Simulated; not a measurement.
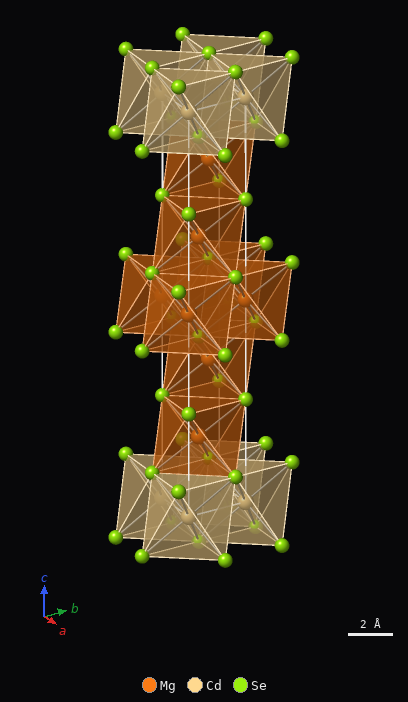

The input geometry (polyhedral view of the cell of the calculation, seen slightly off an axis; polyhedra are completed across the faces of the cell). An atom can appear more than once, as a periodic image.

**Geometry relaxation, with input and output: Mg5CdSe6 (part 1 of 3)**

- system: Mg5CdSe6 (12 atoms in the cell)
- method: DFT, PBE, plane waves, PAW

The structure was made by a generator, so it may or may not be a known phase. The run did not end well.

The program's output
```
Warning: basis.ecutwfc = 250 eV is below the records' recommended 620 eV, and the density's cutoff is lower with it unless basis.ecutrho_ratio is high enough to keep the records' density cutoff: compare with a run at a higher cutoff
The last accepted step is kept in [file] (removed where the run ends without a failure and the disk answers)
Engine: dft, x86_64-unknown-linux-gnu
Pseudopotentials: kind: paw
Pseudopotential: Mg, paw, valence charge 10, recommended cutoff 620 eV (normal), Mg.paw
Pseudopotential: Cd, paw, valence charge 20, recommended cutoff 520 eV (normal), Cd.paw
Pseudopotential: Se, paw, valence charge 16, recommended cutoff 580 eV (normal), Se.paw
Functional definition: PBE
  parameter kappa = 0.804
  parameter beta = 0.06672455060314922
  exchange = pbe_x(kappa = kappa, mu = beta*pi^2/3)
  correlation = pbe_c(beta = beta)
Crystal: 12 atoms, lattice volume = 256.498 Å³
Basis set: ecut = 250 eV, 2293 PW (Γ), exchange–correlation on 48×48×200 points (8 copies of the dense FFT grid, shifted against one another)
Bands: 100, of which v1, the nominal top of the filled ones, is band 83 counted from 1 (82 counted from 0)
Symmetry: 12 space group operations
Space group: P-3m1 (ITA 164), of the structure as read, at distance tolerance 6.4e-5 Å
k-points: 38 of 288
Non-local potential: Mg, projectors of the file, l = 0: 2, l = 1: 3, l = 2: 1, l = 3: 1
Non-local potential: Cd, projectors of the file, l = 0: 3, l = 1: 3, l = 2: 2, l = 3: 2
Non-local potential: Se, projectors of the file, l = 0: 2, l = 1: 2, l = 2: 3, l = 3: 1
PAW form: soft (Blöchl's): semilocal exchange-correlation on the pseudo side does not see the compensation charge
PAW one-centre angular grid: Mg, 194 points (default); XC on 64 Gauss nodes
PAW one-centre angular grid: Cd, 590 points (default); XC on 64 Gauss nodes
PAW one-centre angular grid: Se, 590 points (default); XC on 64 Gauss nodes
Initial density: superposition of atomic densities (chi_scale 0.1, normalization cell, long waves kept (reshape's long-wave potential 0.60 eV rms))
Initial wavefunctions: pseudopotential atomic-orbital guess
Functional: x = pbe(κ = 0.804, μ = 0.2195149727645171), c = pbe(β = 0.06672455060314922)
SCF iter   1: F=—  HF=-50508.227262 eV  |F-HF|=—  |Δ(HF+E_count)|=         —  Δρ=9.95e-2  dr2=7.77e0  ethr=3.10e-3  ⟨swp⟩=4.0  Hψ=10337  notcnv=0  defer=421
preconditioner: auto → Resta (q_TF=auto, 2.537 Å⁻¹)  ε∞=3.7  [insulator: Δε(μ)=0.031 eV  Ē_g=10.718 eV  n_scr=80 (ndim 8)  ℏωp=17.7 eV  f_vac=0.000  ε∞_Penn≈3.7]
SCF iter   2: F=—  HF=-50485.558512 eV  |F-HF|=—  |Δ(HF+E_count)|=    2.27e1  Δρ=3.87e-2  dr2=9.55e-1  ethr=3.10e-3  ⟨swp⟩=2.0  Hψ=7692  notcnv=0  defer=440
SCF iter   3: F=—  HF=-50483.532507 eV  |F-HF|=—  |Δ(HF+E_count)|=    2.03e0  Δρ=1.02e-2  dr2=1.81e-1  ethr=5.75e-4  ⟨swp⟩=2.0  Hψ=7576  notcnv=0  defer=556
SCF iter   4: F=—  HF=-50483.487048 eV  |F-HF|=—  |Δ(HF+E_count)|=   4.55e-2  Δρ=2.20e-3  dr2=2.01e-2  ethr=1.09e-4  ⟨swp⟩=2.1  Hψ=4509  notcnv=0  defer=565
SCF iter   5: F=—  HF=-50483.485708 eV  |F-HF|=—  |Δ(HF+E_count)|=   1.34e-3  Δρ=7.43e-4  dr2=1.20e-3  ethr=1.21e-5  ⟨swp⟩=2.0  Hψ=4683  notcnv=0  defer=568
SCF iter   6: F=—  HF=-50483.486232 eV  |F-HF|=—  |Δ(HF+E_count)|=   5.25e-4  Δρ=1.70e-4  dr2=9.69e-5  ethr=7.25e-7  ⟨swp⟩=2.0  Hψ=4602  notcnv=0  defer=568
SCF iter   7: F=—  HF=-50483.484179 eV  |F-HF|=—  |Δ(HF+E_count)|=   2.05e-3  Δρ=7.09e-5  dr2=1.60e-5  ethr=5.84e-8  ⟨swp⟩=2.0  Hψ=6575  notcnv=0  defer=568
SCF iter   8: F=—  HF=-50483.484183 eV  |F-HF|=—  |Δ(HF+E_count)|=   4.48e-6  Δρ=2.24e-5  dr2=1.74e-6  ethr=9.64e-9  ⟨swp⟩=2.0  Hψ=6304  notcnv=0  defer=568
SCF iter   9: F=-50483.484184 eV  HF=-50483.484184 eV  |F-HF|=1.19e-8  |Δ(HF+E_count)|=   1.54e-7  Δρ=5.33e-6  dr2=7.55e-8  ethr=6.02e-11  ⟨swp⟩=9.1  Hψ=18332  notcnv=0
SCF 1 converged in 9 iterations: F = -50483.484184 eV  dr2 = 7.55e-8
  greatest PAW one-centre occupation: 1.049 electrons in one spin orbital (limit 2), on the Cd atom at site 5 (counted from 0), in its partial waves of l = 2
relax step   1: F+E_penalty+E_count = -50483.48418352 eV  Δ(F+E_penalty+E_count) = +0.000e0 eV  max|allowed force component| = 3.767e-1 eV/Å  Δτ_max = 0.0000 Å  P = -4.642 GPa  Ω = 256.498 Å³  (9 SCF iters, dr2 threshold 1.00e-7 eV, accepted)
Crystal: 12 atoms, lattice volume = 226.209 Å³
Basis set: ecut = 250 eV, 2041 PW (Γ), exchange–correlation on 48×48×200 points (8 copies of the dense FFT grid, shifted against one another)
Initial density: handed on by an earlier stage of this run
Initial wavefunctions: those handed on with the density
iter 1 solved again at ethr=7.62e-4 eV; its pass at ethr=3.10e-3 eV (dr2=1.26e0 eV) is discarded
SCF iter   1: F=—  HF=-50580.266953 eV  |F-HF|=—  |Δ(HF+E_count)|=         —  Δρ=4.32e-2  dr2=1.26e0  ethr=7.62e-4  ⟨swp⟩=1.0  Hψ=14457  notcnv=0  defer=396
preconditioner: auto → Resta (q_TF=auto, 2.591 Å⁻¹)  ε∞=3.7  [insulator: Δε(μ)=1.027 eV  Ē_g=11.374 eV  n_scr=80 (ndim 8)  ℏωp=18.8 eV  f_vac=0.000  ε∞_Penn≈3.7]
SCF iter   2: F=—  HF=-50577.618829 eV  |F-HF|=—  |Δ(HF+E_count)|=    2.65e0  Δρ=1.39e-2  dr2=1.41e-1  ethr=7.60e-4  ⟨swp⟩=2.1  Hψ=6629  notcnv=0  defer=547
SCF iter   3: F=—  HF=-50577.374599 eV  |F-HF|=—  |Δ(HF+E_count)|=   2.44e-1  Δρ=3.12e-3  dr2=1.27e-2  ethr=8.47e-5  ⟨swp⟩=2.0  Hψ=7018  notcnv=0  defer=566
SCF iter   4: F=—  HF=-50577.373354 eV  |F-HF|=—  |Δ(HF+E_count)|=   1.25e-3  Δρ=5.95e-4  dr2=7.17e-4  ethr=7.67e-6  ⟨swp⟩=2.0  Hψ=4736  notcnv=0  defer=568
SCF iter   5: F=—  HF=-50577.372441 eV  |F-HF|=—  |Δ(HF+E_count)|=   9.13e-4  Δρ=1.72e-4  dr2=1.32e-4  ethr=4.32e-7  ⟨swp⟩=2.0  Hψ=5013  notcnv=0  defer=566
SCF iter   6: F=—  HF=-50577.372445 eV  |F-HF|=—  |Δ(HF+E_count)|=   3.90e-6  Δρ=5.05e-5  dr2=1.85e-5  ethr=7.96e-8  ⟨swp⟩=2.0  Hψ=4093  notcnv=0  defer=559
SCF iter   7: F=-50577.372444 eV  HF=-50577.372444 eV  |F-HF|=1.01e-7  |Δ(HF+E_count)|=   9.45e-7  Δρ=1.73e-5  dr2=6.14e-7  ethr=7.23e-10  ⟨swp⟩=8.5  Hψ=17075  notcnv=0
SCF 2 converged in 7 iterations: F = -50577.372444 eV  dr2 = 6.14e-7
[... from here on the iterations of each SCF are left out, up to the last one ...]
relax step   2: F+E_penalty+E_count = -50577.37244374 eV  Δ(F+E_penalty+E_count) = -9.389e1 eV  max|allowed force component| = 4.445e-1 eV/Å  Δτ_max = 0.1065 Å  P = +258.141 GPa  Ω = 226.209 Å³  energy of the carried Pulay correction = +1.184e2 eV  (7 SCF iters, dr2 threshold 1.20e-6 eV, rejected (line search))
Crystal: 12 atoms, lattice volume = 255.846 Å³
preconditioner: auto → Resta (q_TF=auto, 2.539 Å⁻¹)  ε∞=3.7  [insulator: Δε(μ)=1.100 eV  Ē_g=10.662 eV  n_scr=80 (ndim 8)  ℏωp=17.7 eV  f_vac=0.007  ε∞_Penn≈3.7]
SCF 3 converged in 13 iterations: F = -50485.894143 eV  dr2 = 2.62e-12
relax step   3: F+E_penalty+E_count = -50485.89414338 eV  Δ(F+E_penalty+E_count) = -2.410e0 eV  max|allowed force component| = 3.392e-1 eV/Å  Δτ_max = 0.0043 Å  P = +1.013 GPa  Ω = 255.846 Å³  energy of the carried Pulay correction = +2.400e0 eV  (13 SCF iters, accepted)
Crystal: 12 atoms, lattice volume = 255.923 Å³
preconditioner: auto → Resta (q_TF=auto, 2.538 Å⁻¹)  ε∞=3.7  [insulator: Δε(μ)=1.042 eV  Ē_g=10.720 eV  n_scr=80 (ndim 8)  ℏωp=17.7 eV  f_vac=0.001  ε∞_Penn≈3.7]
SCF 4 converged in 4 iterations: F = -50485.609693 eV  dr2 = 2.29e-7
relax step   4: F+E_penalty+E_count = -50485.60969281 eV  Δ(F+E_penalty+E_count) = +2.845e-1 eV  max|allowed force component| = 3.282e-1 eV/Å  Δτ_max = 0.0012 Å  P = +0.343 GPa  Ω = 255.923 Å³  energy of the carried Pulay correction = +2.116e0 eV  (4 SCF iters, dr2 threshold 1.20e-6 eV, rejected (line search))
Crystal: 12 atoms, lattice volume = 255.889 Å³
preconditioner: auto → Resta (q_TF=auto, 2.538 Å⁻¹)  ε∞=3.7  [insulator: Δε(μ)=1.047 eV  Ē_g=10.721 eV  n_scr=80 (ndim 8)  ℏωp=17.7 eV  f_vac=0.001  ε∞_Penn≈3.7]
SCF 5 converged in 9 iterations: F = -50485.737619 eV  dr2 = 4.00e-13
relax step   5: F+E_penalty+E_count = -50485.73761870 eV  Δ(F+E_penalty+E_count) = +1.565e-1 eV  max|allowed force component| = 3.197e-1 eV/Å  Δτ_max = 0.0021 Å  P = +0.642 GPa  Ω = 255.889 Å³  energy of the carried Pulay correction = +2.241e0 eV  (9 SCF iters, accepted)
Crystal: 12 atoms, lattice volume = 256.086 Å³
preconditioner: auto → Resta (q_TF=auto, 2.538 Å⁻¹)  ε∞=3.7  [insulator: Δε(μ)=1.041 eV  Ē_g=10.727 eV  n_scr=80 (ndim 8)  ℏωp=17.7 eV  f_vac=0.002  ε∞_Penn≈3.7]
SCF 6 converged in 5 iterations: F = -50485.024154 eV  dr2 = 1.75e-7
relax step   6: F+E_penalty+E_count = -50485.02415352 eV  Δ(F+E_penalty+E_count) = +7.135e-1 eV  max|allowed force component| = 1.242e-1 eV/Å  Δτ_max = 0.0247 Å  P = -1.042 GPa  Ω = 256.086 Å³  energy of the carried Pulay correction = +1.518e0 eV  (5 SCF iters, dr2 threshold 1.20e-6 eV, accepted)
Crystal: 12 atoms, lattice volume = 256.055 Å³
preconditioner: auto → Resta (q_TF=auto, 2.538 Å⁻¹)  ε∞=3.7  [insulator: Δε(μ)=1.038 eV  Ē_g=10.727 eV  n_scr=80 (ndim 8)  ℏωp=17.7 eV  f_vac=0.002  ε∞_Penn≈3.7]
SCF 7 converged in 4 iterations: F = -50485.141063 eV  dr2 = 7.11e-7
relax step   7: F+E_penalty+E_count = -50485.14106294 eV  Δ(F+E_penalty+E_count) = -1.169e-1 eV  max|allowed force component| = 8.061e-2 eV/Å  Δτ_max = 0.0141 Å  P = -0.757 GPa  Ω = 256.055 Å³  energy of the carried Pulay correction = +1.632e0 eV  (4 SCF iters, dr2 threshold 1.20e-6 eV, accepted)
Crystal: 12 atoms, lattice volume = 255.971 Å³
preconditioner: auto → Resta (q_TF=auto, 2.538 Å⁻¹)  ε∞=3.7  [insulator: Δε(μ)=1.033 eV  Ē_g=10.729 eV  n_scr=80 (ndim 8)  ℏωp=17.7 eV  f_vac=0.002  ε∞_Penn≈3.7]
SCF 8 converged in 4 iterations: F = -50485.452259 eV  dr2 = 8.09e-7
relax step   8: F+E_penalty+E_count = -50485.45225926 eV  Δ(F+E_penalty+E_count) = -3.112e-1 eV  max|allowed force component| = 1.187e-1 eV/Å  Δτ_max = 0.0123 Å  P = -0.012 GPa  Ω = 255.971 Å³  energy of the carried Pulay correction = +1.942e0 eV  (4 SCF iters, dr2 threshold 1.20e-6 eV, accepted)
Crystal: 12 atoms, lattice volume = 255.968 Å³
preconditioner: auto → Resta (q_TF=auto, 2.538 Å⁻¹)  ε∞=3.7  [insulator: Δε(μ)=1.030 eV  Ē_g=10.728 eV  n_scr=80 (ndim 8)  ℏωp=17.7 eV  f_vac=0.002  ε∞_Penn≈3.7]
SCF 9 converged in 4 iterations: F = -50485.460517 eV  dr2 = 4.72e-7
relax step   9: F+E_penalty+E_count = -50485.46051662 eV  Δ(F+E_penalty+E_count) = -8.257e-3 eV  max|allowed force component| = 1.332e-1 eV/Å  Δτ_max = 0.0067 Å  P = +0.016 GPa  Ω = 255.968 Å³  energy of the carried Pulay correction = +1.950e0 eV  (4 SCF iters, dr2 threshold 8.80e-7 eV, accepted)
Crystal: 12 atoms, lattice volume = 255.860 Å³
preconditioner: auto → Resta (q_TF=auto, 2.538 Å⁻¹)  ε∞=3.7  [insulator: Δε(μ)=1.019 eV  Ē_g=10.732 eV  n_scr=80 (ndim 8)  ℏωp=17.7 eV  f_vac=0.002  ε∞_Penn≈3.7]
SCF 10 converged in 5 iterations: F = -50485.861265 eV  dr2 = 1.79e-7
relax step  10: F+E_penalty+E_count = -50485.86126495 eV  Δ(F+E_penalty+E_count) = -4.007e-1 eV  max|allowed force component| = 1.449e-1 eV/Å  Δτ_max = 0.0154 Å  P = +0.985 GPa  Ω = 255.860 Å³  energy of the carried Pulay correction = +2.350e0 eV  (5 SCF iters, dr2 threshold 1.11e-6 eV, accepted)
Crystal: 12 atoms, lattice volume = 255.969 Å³
preconditioner: auto → Resta (q_TF=auto, 2.538 Å⁻¹)  ε∞=3.7  [insulator: Δε(μ)=0.993 eV  Ē_g=10.732 eV  n_scr=80 (ndim 8)  ℏωp=17.7 eV  f_vac=0.002  ε∞_Penn≈3.7]
SCF 11 converged in 6 iterations: F = -50485.461390 eV  dr2 = 1.01e-7
relax step  11: F+E_penalty+E_count = -50485.46139031 eV  Δ(F+E_penalty+E_count) = +3.999e-1 eV  max|allowed force component| = 1.351e-1 eV/Å  Δτ_max = 0.0271 Å  P = +0.102 GPa  Ω = 255.969 Å³  energy of the carried Pulay correction = +1.948e0 eV  (6 SCF iters, dr2 threshold 1.20e-6 eV, accepted)
Crystal: 12 atoms, lattice volume = 255.937 Å³
preconditioner: auto → Resta (q_TF=auto, 2.538 Å⁻¹)  ε∞=3.7  [insulator: Δε(μ)=0.967 eV  Ē_g=10.722 eV  n_scr=80 (ndim 8)  ℏωp=17.7 eV  f_vac=0.003  ε∞_Penn≈3.7]
SCF 12 converged in 6 iterations: F = -50485.579319 eV  dr2 = 1.38e-7
relax step  12: F+E_penalty+E_count = -50485.57931912 eV  Δ(F+E_penalty+E_count) = -1.179e-1 eV  max|allowed force component| = 4.595e-2 eV/Å  Δτ_max = 0.0268 Å  P = +0.435 GPa  Ω = 255.937 Å³  energy of the carried Pulay correction = +2.066e0 eV  (6 SCF iters, dr2 threshold 1.14e-6 eV, accepted)
Crystal: 12 atoms, lattice volume = 258.121 Å³
Basis set: ecut = 250 eV, 2295 PW (Γ), exchange–correlation on 48×48×200 points (8 copies of the dense FFT grid, shifted against one another)
preconditioner: auto → Resta (q_TF=auto, 2.535 Å⁻¹)  ε∞=3.7  [insulator: Δε(μ)=0.884 eV  Ē_g=10.677 eV  n_scr=80 (ndim 8)  ℏωp=17.6 eV  f_vac=0.003  ε∞_Penn≈3.7]
SCF 13 converged in 6 iterations: F = -50477.365478 eV  dr2 = 2.36e-7
relax step  13: F+E_penalty+E_count = -50477.36547764 eV  Δ(F+E_penalty+E_count) = +8.214e0 eV  max|allowed force component| = 1.727e-1 eV/Å  Δτ_max = 0.0342 Å  P = -18.469 GPa  Ω = 258.121 Å³  energy of the carried Pulay correction = -5.952e0 eV  (6 SCF iters, dr2 threshold 1.20e-6 eV, rejected (line search))
Crystal: 12 atoms, lattice volume = 256.024 Å³
preconditioner: auto → Resta (q_TF=auto, 2.538 Å⁻¹)  ε∞=3.7  [insulator: Δε(μ)=0.971 eV  Ē_g=10.720 eV  n_scr=80 (ndim 8)  ℏωp=17.7 eV  f_vac=0.002  ε∞_Penn≈3.7]
SCF 14 converged in 11 iterations: F = -50485.260375 eV  dr2 = 3.40e-12
relax step  14: F+E_penalty+E_count = -50485.26037459 eV  Δ(F+E_penalty+E_count) = +3.189e-1 eV  max|allowed force component| = 2.860e-2 eV/Å  Δτ_max = 0.0173 Å  P = -0.374 GPa  Ω = 256.024 Å³  energy of the carried Pulay correction = +1.746e0 eV  (11 SCF iters, accepted)
Crystal: 12 atoms, lattice volume = 255.981 Å³
preconditioner: auto → Resta (q_TF=auto, 2.538 Å⁻¹)  ε∞=3.7  [insulator: Δε(μ)=0.977 eV  Ē_g=10.719 eV  n_scr=80 (ndim 8)  ℏωp=17.7 eV  f_vac=0.002  ε∞_Penn≈3.7]
SCF 15 converged in 4 iterations: F = -50485.420127 eV  dr2 = 4.25e-8
relax step  15: F+E_penalty+E_count = -50485.42012723 eV  Δ(F+E_penalty+E_count) = -1.598e-1 eV  max|allowed force component| = 2.813e-2 eV/Å  Δτ_max = 0.0016 Å  P = +0.007 GPa  Ω = 255.981 Å³  energy of the carried Pulay correction = +1.905e0 eV  (4 SCF iters, dr2 threshold 3.80e-7 eV, accepted)
Crystal: 12 atoms, lattice volume = 255.973 Å³
SCF 16 converged in 5 iterations: F = -50485.446263 eV  dr2 = 8.84e-9
relax step  16: F+E_penalty+E_count = -50485.44626328 eV  Δ(F+E_penalty+E_count) = -2.614e-2 eV  max|allowed force component| = 2.694e-2 eV/Å  Δτ_max = 0.0004 Å  P = +0.070 GPa  Ω = 255.973 Å³  energy of the carried Pulay correction = +1.931e0 eV  (5 SCF iters, dr2 threshold 4.95e-8 eV, accepted)
Crystal: 12 atoms, lattice volume = 255.966 Å³
preconditioner: auto → Resta (q_TF=auto, 2.538 Å⁻¹)  ε∞=3.7  [insulator: Δε(μ)=0.978 eV  Ē_g=10.719 eV  n_scr=80 (ndim 8)  ℏωp=17.7 eV  f_vac=0.002  ε∞_Penn≈3.7]
SCF 17 converged in 4 iterations: F = -50485.472614 eV  dr2 = 4.12e-8
relax step  17: F+E_penalty+E_count = -50485.47261367 eV  Δ(F+E_penalty+E_count) = -2.635e-2 eV  max|allowed force component| = 2.275e-2 eV/Å  Δτ_max = 0.0012 Å  P = +0.134 GPa  Ω = 255.966 Å³  energy of the carried Pulay correction = +1.958e0 eV  (4 SCF iters, dr2 threshold 4.53e-8 eV, accepted)
Crystal: 12 atoms, lattice volume = 255.963 Å³
SCF 18 converged in 6 iterations: F = -50485.486270 eV  dr2 = 5.07e-8
relax step  18: F+E_penalty+E_count = -50485.48626951 eV  Δ(F+E_penalty+E_count) = -1.366e-2 eV  max|allowed force component| = 1.114e-2 eV/Å  Δτ_max = 0.0032 Å  P = +0.166 GPa  Ω = 255.963 Å³  energy of the carried Pulay correction = +1.971e0 eV  (6 SCF iters, dr2 threshold 1.29e-7 eV, accepted)
Crystal: 12 atoms, lattice volume = 255.974 Å³
preconditioner: auto → Resta (q_TF=auto, 2.538 Å⁻¹)  ε∞=3.7  [insulator: Δε(μ)=0.977 eV  Ē_g=10.718 eV  n_scr=80 (ndim 8)  ℏωp=17.7 eV  f_vac=0.002  ε∞_Penn≈3.7]
SCF 19 converged in 4 iterations: F = -50485.445903 eV  dr2 = 1.28e-7
relax step  19: F+E_penalty+E_count = -50485.44590350 eV  Δ(F+E_penalty+E_count) = +4.037e-2 eV  max|allowed force component| = 8.791e-3 eV/Å  Δτ_max = 0.0020 Å  P = +0.079 GPa  Ω = 255.974 Å³  energy of the carried Pulay correction = +1.931e0 eV  (4 SCF iters, dr2 threshold 2.79e-7 eV, accepted)
Crystal: 12 atoms, lattice volume = 256.780 Å³
preconditioner: auto → Resta (q_TF=auto, 2.537 Å⁻¹)  ε∞=3.7  [insulator: Δε(μ)=0.972 eV  Ē_g=10.706 eV  n_scr=80 (ndim 8)  ℏωp=17.6 eV  f_vac=0.002  ε∞_Penn≈3.7]
SCF 20 converged in 7 iterations: F = -50482.452878 eV  dr2 = 8.49e-9
relax step  20: F+E_penalty+E_count = -50482.45287753 eV  Δ(F+E_penalty+E_count) = +2.993e0 eV  max|allowed force component| = 4.517e-2 eV/Å  Δτ_max = 0.0092 Å  P = -6.930 GPa  Ω = 256.780 Å³  energy of the carried Pulay correction = -1.035e0 eV  (7 SCF iters, dr2 threshold 8.90e-8 eV, rejected (line search))
Crystal: 12 atoms, lattice volume = 255.980 Å³
preconditioner: auto → Resta (q_TF=auto, 2.538 Å⁻¹)  ε∞=3.7  [insulator: Δε(μ)=0.976 eV  Ē_g=10.723 eV  n_scr=80 (ndim 8)  ℏωp=17.7 eV  f_vac=0.002  ε∞_Penn≈3.7]
SCF 21 converged in 10 iterations: F = -50485.424154 eV  dr2 = 3.89e-12
```

Run time: the run behind this (12 atoms in its input) was stopped at its time limit after 3.5 min of wall time on 4 threads of Intel Xeon Platinum 8259CL (Skylake/Cascade Lake), with a peak memory of 0.85 GiB. Launch command: `dft run input.yaml --threads 4 --pin off --max-ram 8192MiB --backend cpu --events-out ev --progress --plain --runs-dir out`. The host was shared, and the program was a development build.
